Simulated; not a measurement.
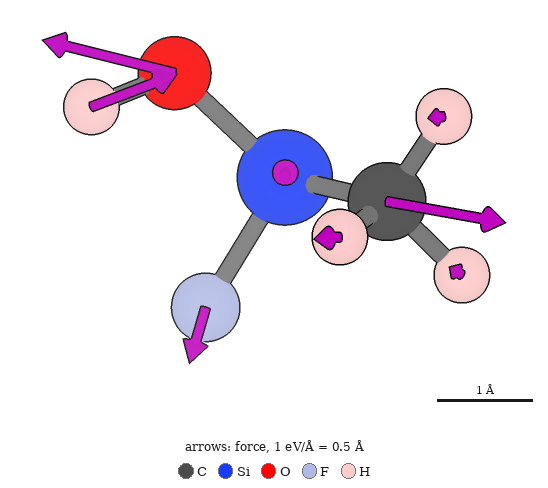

Starting geometry of CH$_{4}$FOSi (multiplicity 2) (coarse preliminary run) with the computed forces as purple arrows. The picture is a ball-and-stick view, seen at a tilt.

The start comes from a force field.

Method: UKS PBE-D4/def2-SVP.

The input:
```yaml
crystal:
  periodic: [false, false, false]
  atoms:
    - {symbol: C, position_ang: [-0.645100, 0.822900, -0.018400]}
    - {symbol: Si, position_ang: [-0.229000, -0.915000, 0.109400]}
    - {symbol: O, position_ang: [1.133300, -1.147800, 0.970800]}
    - {symbol: F, position_ang: [0.167900, -1.439800, -1.369900]}
    - {symbol: H, position_ang: [0.106800, 1.443900, -0.516800]}
    - {symbol: H, position_ang: [-0.891000, 1.319800, 0.952500]}
    - {symbol: H, position_ang: [-1.569400, 0.994000, -0.632300]}
    - {symbol: H, position_ang: [2.018700, -1.135000, 0.448900]}
basis:
  gaussian: {orbitals: def2-SVP}
magnetization: {spin_polarized: true, initial_magnetization: 1}
hamiltonian: {xc: pbe, dispersion: d4}
relax: {f_tol: 0.03, max_steps: 200}
```

Command:
```bash
dft run in.yaml --threads 4 --pin off --events-out ev --progress --plain --max-ram 10444MiB
```

### Is this structure relaxed? If not, where do the atoms go?

It isn't relaxed: the largest force vector, on O3, is 3.11 eV/Å. The final displacements follow the starting forces only in part (cosine between the two patterns 0.40). Over 15 accepted moves (16 points after the start) the energy falls by 36.2 kJ/mol. The largest force component goes from 3.1 to 0.012 eV/Å. The line search rejected the trial step at point 5 of the run, counted from 0. The largest move after the best rigid fit is that of H8, 0.66 Å. Largest moves by element: H 0.66 Å, O 0.51 Å, Si 0.17 Å, F 0.17 Å, C 0.11 Å. Near-neighbour distances that change, for instance: C1–Si2 1.792 → 1.883 Å, O3–H8 1.028 → 0.974 Å, Si2–O3 1.629 → 1.681 Å, Si2–F4 1.619 → 1.653 Å. Bond angles that change, for instance: Si2–C1–H5 115.0° → 108.7°, C1–Si2–O3 111.8° → 105.7°, O3–Si2–F4 103.4° → 109.2°. Among other motions, groups turn about Si2–O3 by about 90°. The run took 15 s on 4 threads of Arm Neoverse V2, with other jobs on the host.
